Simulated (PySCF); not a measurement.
**BH3O (BH2(OH)): MP2/STO-3G**

Aim: the vertical singlet–triplet gap of BH3O (BH2(OH)) at MP2/STO-3G, from 2 runs. Input form: a Python script.

The results are computed with PySCF 2.14.0.

8 further runs of the same task are left out: 8 set aside as unsound or not needed.

## Step 1: The system as given

BH3O has 5 atoms, charge 0, and is taken as a singlet. SMILES: `[H]B([H])O`. The coordinates come from a GFN2-xTB relaxation.

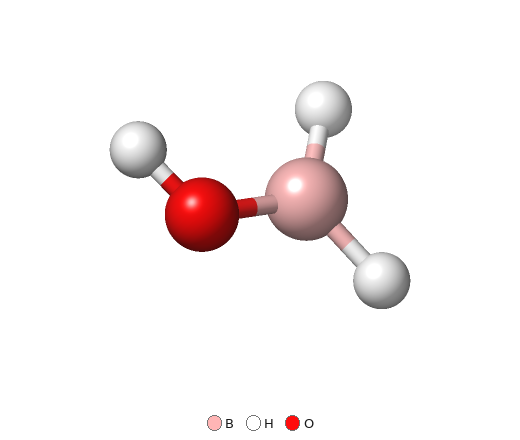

Viewed from a chosen angle; boron pink, hydrogen white, oxygen red.

## Step 2: A single-point energy at MP2/STO-3G

job.py

```python
from pyscf import gto, mp

molecule = gto.Mole()
molecule.atom = '''
B    0.270970   0.302480  -0.108500
H    1.403550   0.390040  -0.395610
H   -0.432910   1.251360  -0.080700
O   -0.159420  -0.918700   0.174490
H   -1.082200  -1.025180   0.410320
'''
molecule.charge = 0
molecule.basis = 'sto-3g'
molecule.max_memory = 1860
molecule.verbose = 3
molecule.build()

mf = molecule.RHF()
mf.conv_tol = 1e-10
mf.kernel()
if not mf.converged:
    mf = mf.newton().run(mf.mo_coeff, mf.mo_occ)

pt = mp.MP2(mf, frozen=2).run()
e_tot = pt.e_tot
print('Final energy', e_tot)
```

Command:

```
$ OMP_NUM_THREADS=1 python job.py
```

The program printed:

```text
converged SCF energy = -99.9843806969804
E(RMP2) = -100.066393114484  E_corr = -0.0820124175039702
E(SCS-RMP2) = -100.072449217665  E_corr = -0.088068520685089
Final energy -100.06639311448436
```

It took 0.54 s on 1 thread of Arm Neoverse V2, shared host; peak memory 0.12 GiB.

## Step 3: The triplet at the same level

run.py

```python
from pyscf import gto, scf, mp

mol = gto.M(
    atom=[
    ('B', (0.270970, 0.302480, -0.108500)),
    ('H', (1.403550, 0.390040, -0.395610)),
    ('H', (-0.432910, 1.251360, -0.080700)),
    ('O', (-0.159420, -0.918700, 0.174490)),
    ('H', (-1.082200, -1.025180, 0.410320)),
],
    charge=0,
    verbose=3,
    spin=2,
    basis='sto-3g',
    max_memory=1860,
)

mf = scf.UHF(mol)
mf.conv_tol = 1e-10
mf.kernel()
if not mf.converged:
    mf = mf.newton().run(mf.mo_coeff, mf.mo_occ)

pt = mp.MP2(mf, frozen=2).run()
e_tot = pt.e_tot
print('Final energy', e_tot)
```

Command:

```
$ OMP_NUM_THREADS=1 python run.py
```

The program printed:

```text
WARN: HOMO 0.185807662731905 >= LUMO -0.306101123581861

converged SCF energy = -99.7092614454857  <S^2> = 2.0078245  2S+1 = 3.0052118
E(UMP2) = -99.7695212066752  E_corr = -0.0602597611895455
E(SCS-UMP2) = -99.7738919784304  E_corr = -0.0646305329446981
Final energy -99.76952120667524
```

Wall time 0.58 s (1 thread of Arm Neoverse V2, shared host); peak memory 0.12 GiB.

## Step 4: Outcome

At MP2/STO-3G, 2 core orbitals frozen:

| quantity | value |
| --- | --- |
| singlet: total energy | -100.06639 Eh |
| singlet: dipole moment (Hartree–Fock density) | 1.64 D |
| singlet: HOMO energy (Hartree–Fock orbitals) | -10.63 eV |
| singlet: LUMO energy (Hartree–Fock orbitals) | 8.52 eV |
| singlet: HOMO–LUMO gap (Hartree–Fock orbitals) | 19.15 eV |
| singlet: correlation energy (2 core orbitals frozen) | -82.0 mEh |
| triplet: total energy | -99.76952 Eh |
| triplet: dipole moment (Hartree–Fock density) | 4.07 D |
| triplet: HOMO energy (Hartree–Fock orbitals) (highest over α and β) | -2.97 eV |
| triplet: LUMO energy (Hartree–Fock orbitals) (lowest over α and β) | 1.51 eV |
| triplet: correlation energy (2 core orbitals frozen) | -60.3 mEh |
| triplet: ⟨S²⟩ of the reference determinant | 2.008 |
| vertical energy of the triplet above the singlet | 8.078 eV |

What this shows: At this shape the triplet lies 8.08 eV (186 kcal/mol) above the singlet. In a minimal basis such a difference can be off by several eV, whatever the method.
